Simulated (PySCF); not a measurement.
# BrFH2P−, cut into parts across a bond: interaction energy, part 4 of 4

PySCF 2.14.0. Atoms count from 0, parts from 1. The steps go on from the part before.

## 10. Coupled-cluster interaction energy: CCSD(T) and MP2, 5.60 Å

The job: settings as JSON, then the geometry in Å.

```
{"job": {"kind": "intercc", "basis": "aug-cc-pVDZ", "basis_mid": "aug-cc-pVTZ", "basis_large": "aug-cc-pVQZ"}, "charge": -1, "multiplicity": 1, "parts": [{"atoms": "0-3", "charge": 0, "multiplicity": 1}, {"atoms": "4-4", "charge": -1, "multiplicity": 1}]}
F      1.328106    -0.319437    -0.109739
P     -0.257608    -0.178117     0.505782
H     -0.789624    -1.070599    -0.457461
H     -0.539960     0.976355    -0.265270
Br    -5.749070     0.430859     1.402128
```

With the program's defaults for keys left out, this is: CCSD(T)/aug-cc-pVDZ and MP2/aug-cc-pVTZ, aug-cc-pVQZ counterpoise interaction energy, frozen core, gas phase.

Output:

```text
part 1, own basis, geometry of the cluster: E = -441.3994364115 (as before)

part 2, own basis, geometry of the cluster: E = -2572.5340453779 (as before)

part 1, own basis, relaxed alone: E = -441.4069203760 (as before)

part 2, own basis, relaxed alone: E = -2572.5340453779 (as before)

cluster
final grid: 6400 points
cycle   1  E = -3013.9404555993  dE = -9.287e-04  |g| = 1.517e-02  |ddm| = 9.374e-02
cycle   2  E = -3013.9405224165  dE = -6.682e-05  |g| = 8.230e-03  |ddm| = 3.440e-02
cycle   3  E = -3013.9405370350  dE = -1.462e-05  |g| = 2.692e-03  |ddm| = 1.106e-02
cycle   4  E = -3013.9405416834  dE = -4.648e-06  |g| = 7.511e-04  |ddm| = 8.711e-03
cycle   5  E = -3013.9405423290  dE = -6.456e-07  |g| = 2.215e-04  |ddm| = 3.230e-03
cycle   6  E = -3013.9405423895  dE = -6.050e-08  |g| = 6.131e-05  |ddm| = 9.732e-04
cycle   7  E = -3013.9405423935  dE = -4.015e-09  |g| = 1.941e-05  |ddm| = 2.686e-04
cycle   8  E = -3013.9405423939  dE = -3.606e-10  |g| = 6.392e-06  |ddm| = 7.893e-05
converged SCF energy = -3013.9405423939

part 1 in the basis of the cluster
final grid: 6400 points
cycle   1  E = -441.3994439881  dE = -7.504e-06  |g| = 3.529e-04  |ddm| = 5.100e-02
cycle   2  E = -441.3994440471  dE = -5.895e-08  |g| = 3.939e-05  |ddm| = 4.155e-03
cycle   3  E = -441.3994440482  dE = -1.057e-09  |g| = 3.956e-06  |ddm| = 4.694e-04
cycle   4  E = -441.3994440482  dE = -1.097e-11  |g| = 9.213e-07  |ddm| = 2.928e-05
converged SCF energy = -441.3994440482

part 2 in the basis of the cluster
final grid: 6400 points
cycle   1  E = -2572.5339279887  dE = -3.775e-06  |g| = 4.789e-04  |ddm| = 2.646e-02
cycle   2  E = -2572.5339281797  dE = -1.910e-07  |g| = 1.675e-04  |ddm| = 3.264e-03
cycle   3  E = -2572.5339282030  dE = -2.327e-08  |g| = 7.827e-05  |ddm| = 7.365e-04
cycle   4  E = -2572.5339282073  dE = -4.278e-09  |g| = 1.169e-05  |ddm| = 3.714e-04
cycle   5  E = -2572.5339282075  dE = -2.183e-10  |g| = 3.394e-06  |ddm| = 9.629e-05
converged SCF energy = -2572.5339282075

Interaction energy (kcal/mol)
  counterpoise       -4.291
  uncorrected        -4.400
  dispersion part     0.000
  deformation         2.380
  binding            -1.911

Decomposition of the uncorrected value (kcal/mol)
  electrostatic      -3.909
  Pauli               0.040
  orbital            -0.637
  dispersion          0.000
  correlation         0.107

Charge of each part in the cluster: -0.002 -0.998
part 1, own basis, geometry of the cluster: E = -441.4119572799 (as before)

part 2, own basis, geometry of the cluster: E = -2572.5363904065 (as before)

part 1, own basis, relaxed alone: E = -441.4201358801 (as before)

part 2, own basis, relaxed alone: E = -2572.5363904065 (as before)

cluster
final grid: 6400 points
cycle   1  E = -3013.9553059792  dE = -9.216e-04  |g| = 1.590e-02  |ddm| = 1.063e-01
cycle   2  E = -3013.9553744924  dE = -6.851e-05  |g| = 8.251e-03  |ddm| = 4.157e-02
cycle   3  E = -3013.9553892874  dE = -1.480e-05  |g| = 2.838e-03  |ddm| = 1.121e-02
cycle   4  E = -3013.9553939192  dE = -4.632e-06  |g| = 8.167e-04  |ddm| = 8.387e-03
cycle   5  E = -3013.9553946650  dE = -7.459e-07  |g| = 2.404e-04  |ddm| = 4.170e-03
cycle   6  E = -3013.9553947353  dE = -7.026e-08  |g| = 6.903e-05  |ddm| = 1.305e-03
cycle   7  E = -3013.9553947402  dE = -4.876e-09  |g| = 2.198e-05  |ddm| = 3.775e-04
cycle   8  E = -3013.9553947406  dE = -4.316e-10  |g| = 7.745e-06  |ddm| = 1.130e-04
converged SCF energy = -3013.9553947406

part 1 in the basis of the cluster
final grid: 6400 points
cycle   1  E = -441.4119597146  dE = -2.358e-06  |g| = 2.085e-04  |ddm| = 6.044e-02
cycle   2  E = -441.4119597379  dE = -2.327e-08  |g| = 2.396e-05  |ddm| = 5.738e-03
cycle   3  E = -441.4119597383  dE = -3.669e-10  |g| = 1.541e-06  |ddm| = 7.062e-04
converged SCF energy = -441.4119597383

part 2 in the basis of the cluster
final grid: 6400 points
cycle   1  E = -2572.5362739866  dE = -1.782e-06  |g| = 4.692e-04  |ddm| = 1.334e-02
cycle   2  E = -2572.5362741562  dE = -1.695e-07  |g| = 1.991e-04  |ddm| = 2.604e-03
cycle   3  E = -2572.5362741779  dE = -2.170e-08  |g| = 8.278e-05  |ddm| = 9.112e-04
cycle   4  E = -2572.5362741835  dE = -5.653e-09  |g| = 1.292e-05  |ddm| = 5.649e-04
cycle   5  E = -2572.5362741837  dE = -2.324e-10  |g| = 3.883e-06  |ddm| = 1.292e-04
converged SCF energy = -2572.5362741837

Interaction energy (kcal/mol)
  counterpoise       -4.306
  uncorrected        -4.397
  dispersion part     0.000
  deformation         2.962
  binding            -1.344

Decomposition of the uncorrected value (kcal/mol)
  electrostatic      -3.901
  Pauli               0.039
  orbital            -0.634
  dispersion          0.000
  correlation         0.099

Charge of each part in the cluster: -0.002 -0.998
part 1 in the basis of the cluster: E(HF) = -441.355079032  E2 = -0.339081679  E(CCSD corr) = -0.362918673  (T) = -0.009783700
part 2 in the basis of the cluster: E(HF) = -2572.462508387  E2 = -0.146925050  E(CCSD corr) = -0.155900908  (T) = -0.003626276
cluster: E(HF) = -3013.824813681  E2 = -0.485643496  E(CCSD corr) = -0.518497481  (T) = -0.013331891

Counterpoise interaction energy (kcal/mol)
  hf_small                  -4.535
  mp2_small                 -4.307
  ccsd_small                -4.332
  ccsdt_small               -4.283
  hf_large                  -4.494
  mp2_large                 -4.306
  hf_middle                 -4.499
  mp2_middle                -4.291
  scs_mp2_large             -4.278
  mp2_limit                 -4.321
  ccsdt_less_mp2             0.023
  ccsdt_limit_estimate      -4.298
  bsse_mp2_large             0.091
```

Wall time 3.9 min (1 thread of Arm Neoverse N1, shared host); peak memory 1.3 GiB.

Contacts at this geometry (a selection, picked against the atoms' radii; other short pairs can be missing):

| atoms | distance (Å) | kind (by distance and angle) | angle (°) |
| --- | --- | --- | --- |
| P1···Br4 | 5.60 | beyond van der Waals contact | – |

Differences are taken before rounding.

| method | interaction energy (kcal/mol) | from CCSD(T), limit estimate (kcal/mol) |
| --- | --- | --- |
| HF/aug-cc-pVDZ | -4.53 | -0.24 |
| MP2/aug-cc-pVDZ | -4.31 | -0.01 |
| CCSD/aug-cc-pVDZ | -4.33 | -0.03 |
| CCSD(T)/aug-cc-pVDZ | -4.28 | +0.01 |
| HF/aug-cc-pVQZ | -4.49 | -0.20 |
| MP2/aug-cc-pVQZ | -4.31 | -0.01 |
| SCS-MP2/aug-cc-pVQZ | -4.28 | +0.02 |
| MP2, extrapolated | -4.32 | -0.02 |
| CCSD(T), limit estimate | -4.30 | 0 |

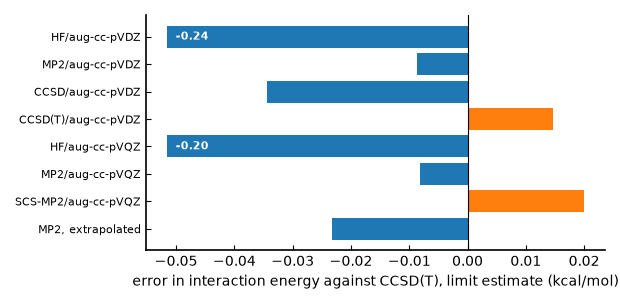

How far each level lands from CCSD(T), limit estimate. Bars with a number in them are cut short.

These energies keep the parts at their geometry in the cluster; deforming them to it costs 2.96 kcal/mol (MP2).

## 11. The curve

Counterpoise interaction energies (kcal/mol):

| P1···Br4 (Å) | HF | MP2 limit | CCSD(T) estimate | time |
| --- | --- | --- | --- | --- |
| 2.52 | -2.96 | -17.36 | -15.33 | 4 min |
| 2.66 | -8.01 | -19.91 | -18.35 | 4 min |
| 2.80 | -10.87 | -20.56 | -19.39 | 4.2 min |
| 2.94 | -12.30 | -20.11 | -19.25 | 4 min |
| 3.08 | -12.82 | -19.06 | -18.43 | 4 min |
| 3.50 | -11.81 | -14.84 | -14.61 | 3.9 min |
| 4.20 | -8.48 | -9.22 | -9.17 | 4 min |
| 5.60 | -4.49 | -4.32 | -4.30 | 3.9 min |

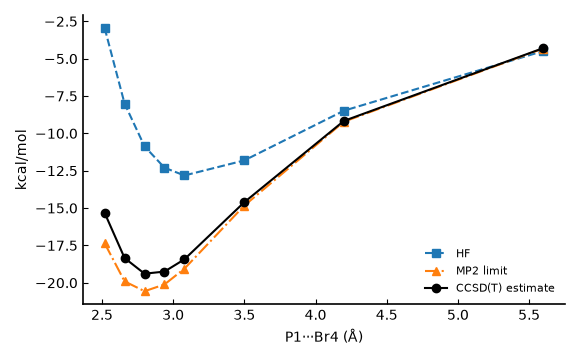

Interaction energy along the rigid scan.

## 12. Summary of results

What follows sums up all 4 parts.

| quantity | value |
| --- | --- |
| point group | Cs |
| rotational constants (main isotopes) | 116.19, 1.26, 1.26 GHz |
| CCSD(T) estimate at 2.52 Å | -15.33 kcal/mol |
| CCSD(T) estimate at 2.66 Å | -18.35 kcal/mol |
| CCSD(T) estimate at 2.80 Å | -19.39 kcal/mol |
| CCSD(T) estimate at 2.94 Å | -19.25 kcal/mol |
| CCSD(T) estimate at 3.08 Å | -18.43 kcal/mol |
| CCSD(T) estimate at 3.50 Å | -14.61 kcal/mol |
| CCSD(T) estimate at 4.20 Å | -9.17 kcal/mol |
| CCSD(T) estimate at 5.60 Å | -4.30 kcal/mol |

In words: The start of the PBE0/def2-TZVPD relaxation was shaken at random by about 0.01 Å, so part of the energy gained, and of the first lengths quoted, undoes that. Relaxing lowered the energy by 0.220 eV in 5 steps; the close pair that moved most is P1–Br4, from 2.447 to 2.799 Å. No frequency check was run at this level, so the end point may be a saddle. The frame itself reshapes: P1···Br4 goes from 2.45 to 2.80 Å. Along the rigid scan the CCSD(T) estimate is lowest at 2.80 Å (-19.39 kcal/mol), where MP2 at the limit misses it by -1.17 and Hartree-Fock by +8.52.
